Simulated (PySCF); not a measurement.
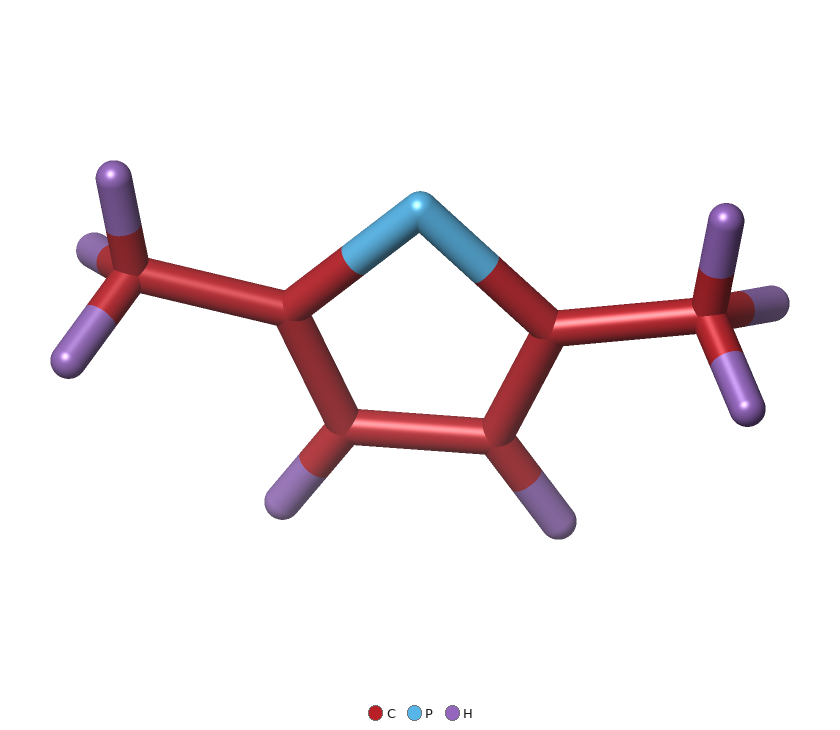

State: charge −1, singlet. The computed structure is the end point of a GFN2-xTB optimisation. No frequency run is at hand to confirm it as a minimum. Method: CAM-B3LYP/def2-SVPD, gas phase (PySCF 2.14.0).

Question: What is the HOMO energy (Kohn–Sham orbital)?

Answer: −1.47 eV.

Question: What is the mean static polarisability?

Answer: 108.8 bohr³.

The geometry is semi-empirical. Around P such bond lengths and angles can be off by a tenth of an ångström or more and by several degrees, and values that hang on the shape move with them.

Timing: the TDDFT CAM-B3LYP/def2-SVPD run behind this (15 atoms in its input) needed 82 s of wall time on one thread (processor not recorded).
